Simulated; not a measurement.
Run report: Y, molecular dynamics (part 1 of 5)

- system: Y (defect cell, 17 atoms in the cell)
- method: DFT LDA, scalar-relativistic, plane waves, PAW, no spin polarisation

It belongs to a series of runs on one base structure; here: dynamics from the start.

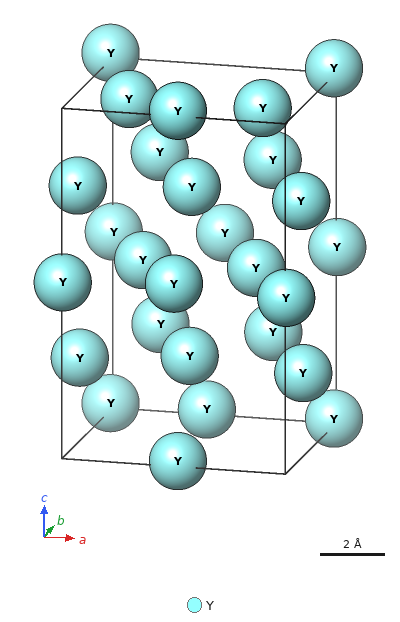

Fig. 1: The structure as given in the input (spheres-only view of the cell of the calculation, seen slightly off an axis).

## The input
```yaml
accuracy: low
crystal:
  lattice:
    - [-3.65, -6.321985, 0.0]
    - [5.475, -3.160993, 0.0]
    - [0.0, 0.0, 11.4683]
  atoms:
    - { symbol: "Y", position: [0.79780718, 0.44215792, -0.02831426] }
    - { symbol: "Y", position: [0.50063647, 0.31297096, 0.2701403] }
    - { symbol: "Y", position: [0.75253422, 0.50863486, 0.50403793] }
    - { symbol: "Y", position: [0.49982841, 0.35837533, 0.74591509] }
    - { symbol: "Y", position: [0.49984501, 0.08499538, 0.00272215] }
    - { symbol: "Y", position: [0.24763886, 0.84830023, 0.27217816] }
    - { symbol: "Y", position: [0.49994059, 0.00704679, 0.5205357] }
    - { symbol: "Y", position: [0.24715427, 0.83583254, 0.76508635] }
    - { symbol: "Y", position: [0.20141672, 0.44187473, -0.02866151] }
    - { symbol: "Y", position: [0.00051614, 0.34935939, 0.237677] }
    - { symbol: "Y", position: [0.24758451, 0.50838088, 0.50391621] }
    - { symbol: "Y", position: [-0.00027988, 0.31318861, 0.73400994] }
    - { symbol: "Y", position: [5.031e-05, -0.04600815, 0.02014595] }
    - { symbol: "Y", position: [0.75265053, 0.8477648, 0.2717848] }
    - { symbol: "Y", position: [-0.00017745, 0.01833255, 0.50048785] }
    - { symbol: "Y", position: [0.75265833, 0.8358658, 0.76510348] }
    - { symbol: "Y", position: [0.49918499, 0.65532019, 0.06733886] }
basis:
  ecutwfc: 420.0
kpoints:
  mp_grid: { grid: [2, 2, 1] }
hamiltonian:
  xc: lda
scf:
  occupations: { method: fermi_dirac, width: 0.1 }
  lower_state_search: "off"
md:
  timestep: 3
  n_steps: 170
  ensemble: nvt_langevin
  temperature: 900.0
  initial_velocities: maxwell_boltzmann
  seed: 621898
  friction: 0.05
```

Machine: 2 threads of Intel Xeon @ 2.50GHz (Skylake/Cascade Lake), 12 GiB of memory available, shared host.

Run as:
```bash
dft run input.yaml --threads 2 --pin off --max-ram 5120MiB --backend cpu --events-out ev --progress --plain --runs-dir out
```

## What the program printed
```
Warning: md: disabling space-group detection — thermal motion breaks the input geometry's symmetry, so no spatial operation reduces the k-mesh or symmetrises the density; time reversal is kept, so that k and −k are solved as one point where they differ and the mesh holds both, and exact exchange and, on two spinor components, a DFT+U term hold to it where the run has them: on two components no moment then forms, and a state that bears one, which a typed moment (crystal.atoms[].spin; refused beside efield: under a hybrid functional) reaches, can lie lower, under hf by electronvolts; crystal.symmetry.detect: false (a key that needs symmetry detection or time reversal refuses this as the deck is read) with time_reversal: false beside it drops time reversal too
Engine: dft, x86_64-unknown-linux-gnu
Pseudopotentials: kind: paw
Pseudopotential: Y, paw, valence charge 11, recommended cutoff 420 eV (normal), Y.paw
Functional definition: SPW92
  exchange = slater_x
  correlation = pw_c
Crystal: 17 atoms, lattice volume = 529.268 Å³
Basis set: ecut = 420 eV, 10335 PW (Γ)
Bands: 113, of which v1, the nominal top of the filled ones, is band 94 counted from 1 (93 counted from 0)
Symmetry: 1 space group operations
k-points: 4
Non-local potential: Y, projectors of the file, l = 0: 3, l = 1: 2, l = 2: 2, l = 3: 1
PAW form: soft (Blöchl's): semilocal exchange-correlation on the pseudo side does not see the compensation charge
PAW frozen core: Y, regenerated for the run's functional, and the local potential with it (the file was generated under x = pbe(κ = 0.804, μ = 0.2195149727645171), c = pbe(β = 0.06672455060314922))
PAW one-centre angular grid: Y, 590 points (default); XC on 64 Gauss nodes
Initial density: superposition of atomic densities (neutral atoms: chi_scale 0, normalization atom), corrected by the library's trained network
Initial wavefunctions: pseudopotential atomic-orbital guess
Functional: x = slater, c = lda
SCF iter   1: F=—  HF=-63672.466380 eV  |F-HF|=—  |Δ(HF+E_count)|=         —  Δρ=7.15e-3  dr2=1.98e0  ethr=1.77e-3  ⟨swp⟩=8.5  Hψ=1987  notcnv=0
preconditioner: auto → Kerker (q_TF=auto, 2.294 Å⁻¹)  [metal: Δε(μ)=0.047 eV  Ē_g=2.056 eV  σ=0.100 eV  W_gap=0.12  n_scr=116 (ndim 8)  ℏωp=11.5 eV  f_vac=0.000  D(μ)=30.10/eV (n_scr^D=290)]
SCF iter   2: F=—  HF=-63672.382955 eV  |F-HF|=—  |Δ(HF+E_count)|=   8.34e-2  Δρ=3.28e-3  dr2=6.40e-2  ethr=1.06e-3  ⟨swp⟩=1.2  Hψ=521  notcnv=0
SCF iter   3: F=—  HF=-63672.376814 eV  |F-HF|=—  |Δ(HF+E_count)|=   6.14e-3  Δρ=1.37e-3  dr2=1.14e-2  ethr=3.42e-5  ⟨swp⟩=2.0  Hψ=501  notcnv=0
SCF iter   4: F=—  HF=-63672.375741 eV  |F-HF|=—  |Δ(HF+E_count)|=   1.07e-3  Δρ=2.57e-4  dr2=7.63e-4  ethr=6.12e-6  ⟨swp⟩=2.0  Hψ=497  notcnv=0
SCF iter   5: F=—  HF=-63672.375674 eV  |F-HF|=—  |Δ(HF+E_count)|=   6.72e-5  Δρ=8.23e-5  dr2=1.20e-4  ethr=4.08e-7  ⟨swp⟩=2.0  Hψ=592  notcnv=0
SCF iter   6: F=—  HF=-63672.375658 eV  |F-HF|=—  |Δ(HF+E_count)|=   1.65e-5  Δρ=1.78e-5  dr2=5.35e-6  ethr=6.44e-8  ⟨swp⟩=2.0  Hψ=525  notcnv=0
SCF iter   7: F=—  HF=-63672.374982 eV  |F-HF|=—  |Δ(HF+E_count)|=   6.76e-4  Δρ=6.33e-6  dr2=1.43e-6  ethr=2.86e-9  ⟨swp⟩=2.0  Hψ=578  notcnv=0
SCF iter   8: F=—  HF=-63672.374982 eV  |F-HF|=—  |Δ(HF+E_count)|=   4.19e-8  Δρ=2.45e-6  dr2=9.41e-8  ethr=7.65e-10  ⟨swp⟩=1.0  Hψ=452  notcnv=0
SCF iter   9: F=-63672.374982 eV  HF=-63672.374982 eV  |F-HF|=5.58e-9  |Δ(HF+E_count)|=   1.03e-8  Δρ=7.16e-7  dr2=7.77e-9  ethr=9.09e-12  ⟨swp⟩=4.0  Hψ=1350  notcnv=0
SCF 1 converged in 9 iterations: F = -63672.374982 eV  dr2 = 7.77e-9
  greatest PAW one-centre occupation: 0.993 electrons in one spin orbital (limit 2), on the Y atom at site 10 (counted from 0), in its partial waves of l = 0
md step     0: t =     0.00 fs  T =   847.1 K  F+E_penalty+E_count = -63672.37498203 eV  E_kin = 1.861344 eV  (9 SCF iters)
Initial density: handed on by an earlier stage of this run
Initial wavefunctions: those handed on with the density
iter 1 solved again at ethr=1.38e-5 eV; its pass at ethr=3.10e-3 eV (dr2=2.59e-2 eV) is discarded
SCF iter   1: F=—  HF=-63672.374587 eV  |F-HF|=—  |Δ(HF+E_count)|=         —  Δρ=8.61e-4  dr2=2.33e-2  ethr=1.38e-5  ⟨swp⟩=1.5  Hψ=1987  notcnv=0
preconditioner: auto → Kerker (q_TF=auto, 2.294 Å⁻¹)  [metal: Δε(μ)=0.010 eV  Ē_g=2.044 eV  σ=0.100 eV  W_gap=0.03  n_scr=116 (ndim 8)  ℏωp=11.5 eV  f_vac=0.000  D(μ)=30.61/eV (n_scr^D=298)]
SCF iter   2: F=—  HF=-63672.372437 eV  |F-HF|=—  |Δ(HF+E_count)|=   2.15e-3  Δρ=4.16e-4  dr2=3.41e-3  ethr=1.25e-5  ⟨swp⟩=1.0  Hψ=452  notcnv=0
SCF iter   3: F=—  HF=-63672.371854 eV  |F-HF|=—  |Δ(HF+E_count)|=   5.83e-4  Δρ=1.22e-4  dr2=3.64e-4  ethr=1.82e-6  ⟨swp⟩=2.0  Hψ=539  notcnv=0
SCF iter   4: F=—  HF=-63672.371813 eV  |F-HF|=—  |Δ(HF+E_count)|=   4.07e-5  Δρ=3.62e-5  dr2=2.17e-5  ethr=1.95e-7  ⟨swp⟩=1.8  Hψ=529  notcnv=0
SCF iter   5: F=—  HF=-63672.371811 eV  |F-HF|=—  |Δ(HF+E_count)|=   2.42e-6  Δρ=1.26e-5  dr2=2.08e-6  ethr=1.16e-8  ⟨swp⟩=2.0  Hψ=583  notcnv=0
SCF iter   6: F=—  HF=-63672.371134 eV  |F-HF|=—  |Δ(HF+E_count)|=   6.77e-4  Δρ=2.97e-6  dr2=1.36e-7  ethr=1.11e-9  ⟨swp⟩=2.0  Hψ=533  notcnv=0
SCF iter   7: F=-63672.371134 eV  HF=-63672.371134 eV  |F-HF|=7.08e-9  |Δ(HF+E_count)|=   1.42e-8  Δρ=8.54e-7  dr2=1.03e-8  ethr=9.09e-12  ⟨swp⟩=4.0  Hψ=1367  notcnv=0
SCF 2 converged in 7 iterations: F = -63672.371134 eV  dr2 = 1.03e-8
  greatest PAW one-centre occupation: 0.993 electrons in one spin orbital (limit 2), on the Y atom at site 2 (counted from 0), in its partial waves of l = 0
md step     1: t =     3.00 fs  T =   855.9 K  F+E_penalty+E_count = -63672.37113410 eV  E_kin = 1.880870 eV  (7 SCF iters)
[... from here on the SCF iterations and repeated set-up lines of each step are left out, up to the last step ...]
SCF 3 converged in 7 iterations: F = -63672.359842 eV  dr2 = 9.30e-9
md step     2: t =     6.00 fs  T =   800.4 K  F+E_penalty+E_count = -63672.35984159 eV  E_kin = 1.758745 eV  (7 SCF iters)
md step     3: t =     9.00 fs  T =   763.7 K  F+E_penalty+E_count = -63672.34528429 eV  E_kin = 1.678236 eV  (7 SCF iters)
md step     4: t =    12.00 fs  T =   872.8 K  F+E_penalty+E_count = -63672.32799813 eV  E_kin = 1.917932 eV  (8 SCF iters)
md step     5: t =    15.00 fs  T =   930.7 K  F+E_penalty+E_count = -63672.30426964 eV  E_kin = 2.045123 eV  (7 SCF iters)
md step     6: t =    18.00 fs  T =  1066.9 K  F+E_penalty+E_count = -63672.26932383 eV  E_kin = 2.344467 eV  (7 SCF iters)
md step     7: t =    21.00 fs  T =   833.0 K  F+E_penalty+E_count = -63672.22273008 eV  E_kin = 1.830486 eV  (7 SCF iters)
md step     8: t =    24.00 fs  T =   892.2 K  F+E_penalty+E_count = -63672.16889150 eV  E_kin = 1.960640 eV  (7 SCF iters)
md step     9: t =    27.00 fs  T =  1020.9 K  F+E_penalty+E_count = -63672.10326672 eV  E_kin = 2.243344 eV  (7 SCF iters)
md step    10: t =    30.00 fs  T =  1173.3 K  F+E_penalty+E_count = -63672.02611566 eV  E_kin = 2.578220 eV  (8 SCF iters)
md step    11: t =    33.00 fs  T =  1070.9 K  F+E_penalty+E_count = -63671.94053560 eV  E_kin = 2.353215 eV  (7 SCF iters)
md step    12: t =    36.00 fs  T =   931.7 K  F+E_penalty+E_count = -63671.85705490 eV  E_kin = 2.047392 eV  (7 SCF iters)
md step    13: t =    39.00 fs  T =   968.8 K  F+E_penalty+E_count = -63671.77656916 eV  E_kin = 2.128927 eV  (7 SCF iters)
md step    14: t =    42.00 fs  T =   835.3 K  F+E_penalty+E_count = -63671.70021825 eV  E_kin = 1.835539 eV  (7 SCF iters)
md step    15: t =    45.00 fs  T =   951.4 K  F+E_penalty+E_count = -63671.63415028 eV  E_kin = 2.090706 eV  (6 SCF iters)
md step    16: t =    48.00 fs  T =   980.4 K  F+E_penalty+E_count = -63671.57488155 eV  E_kin = 2.154362 eV  (6 SCF iters)
md step    17: t =    51.00 fs  T =   738.2 K  F+E_penalty+E_count = -63671.52525011 eV  E_kin = 1.622066 eV  (6 SCF iters)
md step    18: t =    54.00 fs  T =   894.1 K  F+E_penalty+E_count = -63671.48652428 eV  E_kin = 1.964626 eV  (6 SCF iters)
md step    19: t =    57.00 fs  T =   797.1 K  F+E_penalty+E_count = -63671.44784197 eV  E_kin = 1.751664 eV  (6 SCF iters)
md step    20: t =    60.00 fs  T =   667.3 K  F+E_penalty+E_count = -63671.40411546 eV  E_kin = 1.466243 eV  (8 SCF iters)
md step    21: t =    63.00 fs  T =   795.5 K  F+E_penalty+E_count = -63671.36473478 eV  E_kin = 1.748149 eV  (7 SCF iters)
md step    22: t =    66.00 fs  T =   730.3 K  F+E_penalty+E_count = -63671.33143891 eV  E_kin = 1.604865 eV  (7 SCF iters)
md step    23: t =    69.00 fs  T =   650.1 K  F+E_penalty+E_count = -63671.29785461 eV  E_kin = 1.428649 eV  (7 SCF iters)
md step    24: t =    72.00 fs  T =   809.2 K  F+E_penalty+E_count = -63671.25737334 eV  E_kin = 1.778174 eV  (6 SCF iters)
md step    25: t =    75.00 fs  T =   713.4 K  F+E_penalty+E_count = -63671.21908519 eV  E_kin = 1.567593 eV  (7 SCF iters)
md step    26: t =    78.00 fs  T =   658.5 K  F+E_penalty+E_count = -63671.20396421 eV  E_kin = 1.447035 eV  (7 SCF iters)
md step    27: t =    81.00 fs  T =   675.8 K  F+E_penalty+E_count = -63671.21406565 eV  E_kin = 1.484958 eV  (7 SCF iters)
md step    28: t =    84.00 fs  T =   802.6 K  F+E_penalty+E_count = -63671.22651783 eV  E_kin = 1.763743 eV  (7 SCF iters)
md step    29: t =    87.00 fs  T =   943.6 K  F+E_penalty+E_count = -63671.21897326 eV  E_kin = 2.073559 eV  (7 SCF iters)
md step    30: t =    90.00 fs  T =  1003.0 K  F+E_penalty+E_count = -63671.21401661 eV  E_kin = 2.204056 eV  (8 SCF iters)
md step    31: t =    93.00 fs  T =  1019.9 K  F+E_penalty+E_count = -63671.22716145 eV  E_kin = 2.241191 eV  (7 SCF iters)
md step    32: t =    96.00 fs  T =  1121.6 K  F+E_penalty+E_count = -63671.25163163 eV  E_kin = 2.464707 eV  (7 SCF iters)
md step    33: t =    99.00 fs  T =  1225.4 K  F+E_penalty+E_count = -63671.27083479 eV  E_kin = 2.692736 eV  (7 SCF iters)
md step    34: t =   102.00 fs  T =  1001.7 K  F+E_penalty+E_count = -63671.26731749 eV  E_kin = 2.201186 eV  (7 SCF iters)
md step    35: t =   105.00 fs  T =   733.4 K  F+E_penalty+E_count = -63671.24089902 eV  E_kin = 1.611548 eV  (7 SCF iters)
md step    36: t =   108.00 fs  T =   677.7 K  F+E_penalty+E_count = -63671.20965603 eV  E_kin = 1.489209 eV  (7 SCF iters)
md step    37: t =   111.00 fs  T =   766.5 K  F+E_penalty+E_count = -63671.19730401 eV  E_kin = 1.684428 eV  (7 SCF iters)
md step    38: t =   114.00 fs  T =   773.8 K  F+E_penalty+E_count = -63671.18719488 eV  E_kin = 1.700269 eV  (6 SCF iters)
md step    39: t =   117.00 fs  T =   894.8 K  F+E_penalty+E_count = -63671.15759617 eV  E_kin = 1.966181 eV  (7 SCF iters)
md step    40: t =   120.00 fs  T =  1018.6 K  F+E_penalty+E_count = -63671.11239391 eV  E_kin = 2.238218 eV  (8 SCF iters)
md step    41: t =   123.00 fs  T =  1163.1 K  F+E_penalty+E_count = -63671.05981832 eV  E_kin = 2.555781 eV  (7 SCF iters)
md step    42: t =   126.00 fs  T =  1273.0 K  F+E_penalty+E_count = -63671.00455911 eV  E_kin = 2.797294 eV  (7 SCF iters)
md step    43: t =   129.00 fs  T =  1195.4 K  F+E_penalty+E_count = -63670.95032332 eV  E_kin = 2.626686 eV  (7 SCF iters)
md step    44: t =   132.00 fs  T =  1053.4 K  F+E_penalty+E_count = -63670.90368405 eV  E_kin = 2.314869 eV  (7 SCF iters)
md step    45: t =   135.00 fs  T =   887.3 K  F+E_penalty+E_count = -63670.86677058 eV  E_kin = 1.949692 eV  (7 SCF iters)
md step    46: t =   138.00 fs  T =  1014.5 K  F+E_penalty+E_count = -63670.84321197 eV  E_kin = 2.229297 eV  (7 SCF iters)
md step    47: t =   141.00 fs  T =  1054.0 K  F+E_penalty+E_count = -63670.82316300 eV  E_kin = 2.316173 eV  (7 SCF iters)
md step    48: t =   144.00 fs  T =  1084.1 K  F+E_penalty+E_count = -63670.80883775 eV  E_kin = 2.382289 eV  (7 SCF iters)
md step    49: t =   147.00 fs  T =   988.6 K  F+E_penalty+E_count = -63670.79092763 eV  E_kin = 2.172345 eV  (6 SCF iters)
md step    50: t =   150.00 fs  T =  1091.7 K  F+E_penalty+E_count = -63670.75740640 eV  E_kin = 2.398891 eV  (8 SCF iters)
md step    51: t =   153.00 fs  T =  1140.4 K  F+E_penalty+E_count = -63670.71870371 eV  E_kin = 2.505996 eV  (6 SCF iters)
md step    52: t =   156.00 fs  T =  1195.4 K  F+E_penalty+E_count = -63670.67738684 eV  E_kin = 2.626691 eV  (7 SCF iters)
md step    53: t =   159.00 fs  T =  1071.3 K  F+E_penalty+E_count = -63670.64342474 eV  E_kin = 2.354138 eV  (7 SCF iters)
md step    54: t =   162.00 fs  T =  1141.8 K  F+E_penalty+E_count = -63670.62385169 eV  E_kin = 2.509111 eV  (7 SCF iters)
md step    55: t =   165.00 fs  T =  1188.0 K  F+E_penalty+E_count = -63670.59723874 eV  E_kin = 2.610576 eV  (7 SCF iters)
md step    56: t =   168.00 fs  T =   964.2 K  F+E_penalty+E_count = -63670.56659465 eV  E_kin = 2.118775 eV  (7 SCF iters)
md step    57: t =   171.00 fs  T =   855.0 K  F+E_penalty+E_count = -63670.55456672 eV  E_kin = 1.878820 eV  (7 SCF iters)
md step    58: t =   174.00 fs  T =   902.8 K  F+E_penalty+E_count = -63670.53607826 eV  E_kin = 1.983743 eV  (7 SCF iters)
md step    59: t =   177.00 fs  T =  1001.9 K  F+E_penalty+E_count = -63670.50722690 eV  E_kin = 2.201686 eV  (6 SCF iters)
md step    60: t =   180.00 fs  T =  1009.2 K  F+E_penalty+E_count = -63670.48102566 eV  E_kin = 2.217730 eV  (7 SCF iters)
md step    61: t =   183.00 fs  T =  1070.3 K  F+E_penalty+E_count = -63670.48073678 eV  E_kin = 2.351843 eV  (7 SCF iters)
md step    62: t =   186.00 fs  T =  1133.8 K  F+E_penalty+E_count = -63670.50864574 eV  E_kin = 2.491472 eV  (7 SCF iters)
md step    63: t =   189.00 fs  T =  1168.9 K  F+E_penalty+E_count = -63670.51221622 eV  E_kin = 2.568485 eV  (7 SCF iters)
md step    64: t =   192.00 fs  T =   844.1 K  F+E_penalty+E_count = -63670.49140994 eV  E_kin = 1.854833 eV  (7 SCF iters)
md step    65: t =   195.00 fs  T =   857.3 K  F+E_penalty+E_count = -63670.46473276 eV  E_kin = 1.883754 eV  (7 SCF iters)
md step    66: t =   198.00 fs  T =  1147.0 K  F+E_penalty+E_count = -63670.44449173 eV  E_kin = 2.520536 eV  (7 SCF iters)
md step    67: t =   201.00 fs  T =  1082.4 K  F+E_penalty+E_count = -63670.43549157 eV  E_kin = 2.378380 eV  (7 SCF iters)
md step    68: t =   204.00 fs  T =   832.6 K  F+E_penalty+E_count = -63670.41503314 eV  E_kin = 1.829609 eV  (7 SCF iters)
md step    69: t =   207.00 fs  T =   803.0 K  F+E_penalty+E_count = -63670.39843538 eV  E_kin = 1.764505 eV  (7 SCF iters)
md step    70: t =   210.00 fs  T =   700.6 K  F+E_penalty+E_count = -63670.40617986 eV  E_kin = 1.539497 eV  (8 SCF iters)
md step    71: t =   213.00 fs  T =   621.9 K  F+E_penalty+E_count = -63670.43092596 eV  E_kin = 1.366612 eV  (7 SCF iters)
md step    72: t =   216.00 fs  T =   617.1 K  F+E_penalty+E_count = -63670.45092047 eV  E_kin = 1.356025 eV  (6 SCF iters)
md step    73: t =   219.00 fs  T =   906.8 K  F+E_penalty+E_count = -63670.47649569 eV  E_kin = 1.992723 eV  (7 SCF iters)
md step    74: t =   222.00 fs  T =   793.4 K  F+E_penalty+E_count = -63670.52294067 eV  E_kin = 1.743531 eV  (7 SCF iters)
md step    75: t =   225.00 fs  T =   788.7 K  F+E_penalty+E_count = -63670.57441997 eV  E_kin = 1.733201 eV  (7 SCF iters)
md step    76: t =   228.00 fs  T =   926.6 K  F+E_penalty+E_count = -63670.64460092 eV  E_kin = 2.036141 eV  (7 SCF iters)
md step    77: t =   231.00 fs  T =   806.6 K  F+E_penalty+E_count = -63670.71911526 eV  E_kin = 1.772481 eV  (7 SCF iters)
md step    78: t =   234.00 fs  T =   972.5 K  F+E_penalty+E_count = -63670.78577318 eV  E_kin = 2.136935 eV  (7 SCF iters)
md step    79: t =   237.00 fs  T =  1148.2 K  F+E_penalty+E_count = -63670.84602776 eV  E_kin = 2.523020 eV  (7 SCF iters)
md step    80: t =   240.00 fs  T =  1241.0 K  F+E_penalty+E_count = -63670.87988920 eV  E_kin = 2.727009 eV  (8 SCF iters)
md step    81: t =   243.00 fs  T =  1272.8 K  F+E_penalty+E_count = -63670.89278663 eV  E_kin = 2.796916 eV  (7 SCF iters)
md step    82: t =   246.00 fs  T =   978.4 K  F+E_penalty+E_count = -63670.89172670 eV  E_kin = 2.149890 eV  (7 SCF iters)
md step    83: t =   249.00 fs  T =  1021.1 K  F+E_penalty+E_count = -63670.89034012 eV  E_kin = 2.243780 eV  (7 SCF iters)
```
